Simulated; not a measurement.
# Layer-resolved density of states of 1T-PbCl₂ bilayer

The density of states of 1T-PbCl₂ bilayer, projected onto the atoms of each layer (PBE-D3(BJ), 18 × 18 k-points in the plane). Symbols along the top name the layers, the dashed line is the valence edge. The brightest or darkest 1 % of values share one colour.

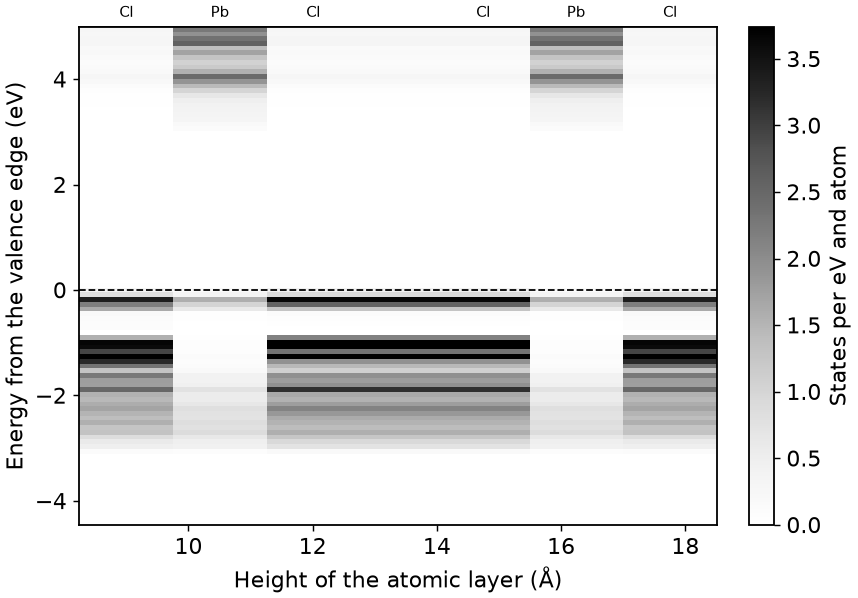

On this mesh of k-points the gap is 2.93 eV, and no layer has states in it. In the top 1 eV of the valence band the Cl layers at 12.0 and 14.7 Å have the most states per atom (1.32 per eV), in the lowest 1 eV of the conduction band the Pb layers at 10.5 and 16.2 Å (0.45). Only some of the empty bands were computed, so the map stops below the last of them and may lack states near its top. Spin–orbit coupling is left out. The sheet is a model: the run doesn't tell whether it can be made.

Cost of the run (SCF, bands and DOS, PBE-D3(BJ), PbCl2, 6 atoms, k-mesh 18×18×1, cutoff 420 eV): 93 s of wall time on 2 threads of Arm Neoverse N1, shared host.
